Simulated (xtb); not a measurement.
**triplet C2H7B2F at 3 levels**

Wanted: a comparison of 3 runs (GFN2-xTB, GFN0-xTB, GFN1-xTB) of triplet C2H7B2F. 

The calculation is run with xtb 6.7.1.

**1. Starting point**

C2H7B2F has 12 atoms, charge 0, and is taken as a triplet. As SMILES of the parent species, `BC(C)BF`. The shape comes from GFN2-xTB, which is rough for such elements, and wasn't checked as a minimum. That shape belongs to the parent species and isn't relaxed for this state.

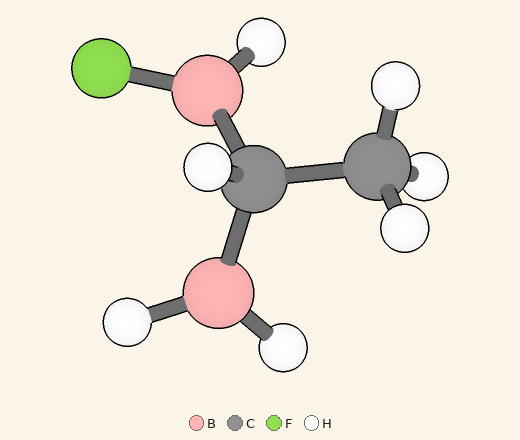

Viewed from a chosen angle; boron pink, carbon grey, fluorine green, hydrogen white.

**2. Energy and forces at GFN2-xTB (run 1)**

Input file .CHRG:

```
0
```

Input file .UHF:

```
2
```

Input file in.coord:

```
$coord angs
    -0.4283500     1.4605700    -0.2296800  B
     0.3233500     0.0798800    -0.2052300  C
     0.6064000    -0.4791800     1.1963800  C
    -0.5630000    -0.8799200    -1.0951100  B
    -0.5318700    -0.7582200    -2.4065800  F
    -1.0533100     1.8030500     0.6958600  H
    -0.3791900     2.1351500    -1.1831100  H
     1.2688200     0.2044000    -0.7451100  H
     1.2310800     0.2085700     1.7619700  H
    -0.3203800    -0.6262500     1.7440700  H
     1.1223100    -1.4359600     1.1367800  H
    -1.2758700    -1.7120800    -0.6702400  H
$end
```

Launch:

```bash
$ xtb --gfn2 --grad -P 1 -- in.coord > in.out 2> xtb.err
```

Standard output:

```text
* xtb version 6.7.1
   ID    Z sym.   atoms
    1    5 B      1, 4
    2    6 C      2, 3
    3    9 F      5
    4    1 H      6-12

           -------------------------------------------------
          |                Calculation Setup                |
           -------------------------------------------------

          program call               : xtb --gfn2 --grad -P 1 -- in.coord
          coordinate file            : in.coord
          omp threads                :                     1

           -------------------------------------------------
          |                 G F N 2 - x T B                 |
           -------------------------------------------------

[... 2 lines left out ...]
        zeta-weighting                 0.500000
[... 34 lines left out ...]
          :  -> SCF convergence          0.1000000E-05 Eh   :
          :  -> wf. convergence          0.1000000E-03 e    :
[... 12 lines left out ...]
   *** convergence criteria satisfied after 15 iterations ***
[... 16 lines left out ...]
 transition dipole moment (au) for excitation:          14          15
[... 17 lines left out ...]
         :: total energy             -14.931486097841 Eh    ::
[... 67 lines left out ...]
molecular dipole:
[... 9 lines left out ...]
           -------------------------------------------------
          | TOTAL ENERGY              -14.931486097841 Eh   |
          | GRADIENT NORM               0.075191660702 Eh/α |
          | HOMO-LUMO GAP               1.405736400347 eV   |
           -------------------------------------------------

------------------------------------------------------------------------
------------------------------------------------------------------------
 total:
 * wall-time:     0 d,  0 h,  0 min,  0.020 sec
 *  cpu-time:     0 d,  0 h,  0 min,  0.020 sec
 * ratio c/w:     1.000 speedup
 SCF:
 * wall-time:     0 d,  0 h,  0 min,  0.008 sec
 *  cpu-time:     0 d,  0 h,  0 min,  0.008 sec
 * ratio c/w:     1.000 speedup
```

Standard error:

```text
normal termination of xtb
```

Wall time 0.046 s (1 thread of Intel Xeon Platinum 8488C (Sapphire Rapids), shared host).

**3. Energy and forces at GFN0-xTB (run 2)**

Input file struc.tmol:

```
$coord
     -0.809464185483      2.760077285845     -0.434032296304  b
      0.611042942398      0.150951322835     -0.387828492557  c
      1.145929921973     -0.905518964398      2.260830540980  c
     -1.063915808164     -1.662807811581     -2.069457976339  b
     -1.005088633905     -1.432828142214     -4.547777097002  f
     -1.990467424330      3.407270689006      1.314984821082  h
     -0.716565249197      4.034848734995     -2.235753875306  h
      2.397722301448      0.386260019874     -1.408053832720  h
      2.326404037504      0.394140177813      3.329640739807  h
     -0.605430455808     -1.183440985547      3.295814642176  h
      2.120858526929     -2.713571125918      2.148202863952  h
     -2.411044870626     -3.235362303449     -1.266570037769  h
$end
```

Launch:

```bash
$ xtb struc.tmol --gfn 0 --grad --chrg 0 -u 2 > run.log
```

Standard output:

```text
* xtb version 6.7.1
   ID    Z sym.   atoms
    1    5 b      1, 4
    2    6 c      2, 3
    3    9 f      5
    4    1 h      6-12

           -------------------------------------------------
          |                Calculation Setup                |
           -------------------------------------------------

          program call               : xtb struc.tmol --gfn 0 --grad --chrg 0 -u 2
          coordinate file            : struc.tmol
          omp threads                :                     1

           -------------------------------------------------
          |                 G F N 0 - x T B                 |
           -------------------------------------------------

[... 2 lines left out ...]
        zeta-weighting                 1.000000
[... 60 lines left out ...]
         :: total energy             -14.527351273458 Eh    ::
[... 68 lines left out ...]
Topologies differ in total number of bonds
Writing topology from bond orders to xtbtopo.mol

 dipole moment from electron density (au)
     X       Y       Z
   0.2773  -2.3305  -1.2758  total (Debye):    6.790

           -------------------------------------------------
          | TOTAL ENERGY              -14.527351273458 Eh   |
          | GRADIENT NORM               0.048288422987 Eh/α |
          | HOMO-LUMO GAP               1.198194385230 eV   |
           -------------------------------------------------

------------------------------------------------------------------------
------------------------------------------------------------------------
 total:
 * wall-time:     0 d,  0 h,  0 min,  0.020 sec
 *  cpu-time:     0 d,  0 h,  0 min,  0.020 sec
 * ratio c/w:     1.000 speedup
 SCF:
 * wall-time:     0 d,  0 h,  0 min,  0.004 sec
 *  cpu-time:     0 d,  0 h,  0 min,  0.004 sec
 * ratio c/w:     1.000 speedup
```

Standard error:

```text
normal termination of xtb
```

Wall time 0.051 s (1 thread of Intel Xeon Platinum 8488C (Sapphire Rapids), shared host).

**4. Energy and forces at GFN1-xTB (run 3)**

Input file start.xyz:

```xyz
12
start
B     -0.428350     1.460570    -0.229680
C      0.323350     0.079880    -0.205230
C      0.606400    -0.479180     1.196380
B     -0.563000    -0.879920    -1.095110
F     -0.531870    -0.758220    -2.406580
H     -1.053310     1.803050     0.695860
H     -0.379190     2.135150    -1.183110
H      1.268820     0.204400    -0.745110
H      1.231080     0.208570     1.761970
H     -0.320380    -0.626250     1.744070
H      1.122310    -1.435960     1.136780
H     -1.275870    -1.712080    -0.670240
```

Launch:

```bash
$ xtb start.xyz --grad --gfn1 --uhf 2 > out.txt
```

Standard output:

```text
* xtb version 6.7.1
   ID    Z sym.   atoms
    1    5 B      1, 4
    2    6 C      2, 3
    3    9 F      5
    4    1 H      6-12

           -------------------------------------------------
          |                Calculation Setup                |
           -------------------------------------------------

          program call               : xtb start.xyz --grad --gfn1 --uhf 2
          coordinate file            : start.xyz
          omp threads                :                     1

[... 1 line left out ...]
[WARNING] Please study the warnings concerning your input carefully
[... 43 lines left out ...]
          :  -> SCF convergence          0.1000000E-05 Eh   :
[... 13 lines left out ...]
   *** convergence criteria satisfied after 19 iterations ***
[... 34 lines left out ...]
         :: total energy             -15.787826171703 Eh    ::
[... 61 lines left out ...]
Topologies differ in total number of bonds
Writing topology from bond orders to xtbtopo.mol

 dipole moment from electron density (au)
     X       Y       Z
   0.4172  -0.4567   0.7572  total (Debye):    2.485

           -------------------------------------------------
          | TOTAL ENERGY              -15.787826171703 Eh   |
          | GRADIENT NORM               0.065202962622 Eh/α |
          | HOMO-LUMO GAP               1.705706127383 eV   |
           -------------------------------------------------

------------------------------------------------------------------------
------------------------------------------------------------------------
 total:
 * wall-time:     0 d,  0 h,  0 min,  0.021 sec
 *  cpu-time:     0 d,  0 h,  0 min,  0.021 sec
 * ratio c/w:     0.999 speedup
 SCF:
 * wall-time:     0 d,  0 h,  0 min,  0.014 sec
 *  cpu-time:     0 d,  0 h,  0 min,  0.014 sec
 * ratio c/w:     0.998 speedup
```

Standard error:

```text
normal termination of xtb
```

Run time: 0.043 s. Hardware: 1 thread of Intel Xeon Platinum 8488C (Sapphire Rapids), shared host.

**5. The series**

| run | level | energy (Eh) | dipole moment (D) | HOMO energy (eV) | LUMO energy (eV) | wall time |
| --- | --- | --- | --- | --- | --- | --- |
| 1 | GFN2-xTB | -14.931486 | 2.79 | -6.51 | -5.11 | 0.046 s |
| 2 | GFN0-xTB | -14.527351 | 6.79 | -7.04 | -5.84 | 0.051 s |
| 3 | GFN1-xTB | -15.787826 | 2.48 | -7.48 | -5.77 | 0.043 s |

**6. Results**

| quantity | value |
| --- | --- |
| run 3: total energy | -15.78783 Eh |
| run 3: dipole moment | 2.48 D |
| run 3: HOMO energy (partly filled) | -7.48 eV |
| run 3: LUMO energy | -5.77 eV |
| run 3: dispersion energy | -9.07 kJ/mol |
| run 3: largest force on an atom | 2.106 eV/Å |

In words: The dipole moment runs from 2.48 D (GFN1-xTB) to 6.79 D (GFN0-xTB). All runs together took 0.14 s, the longest 0.051 s.
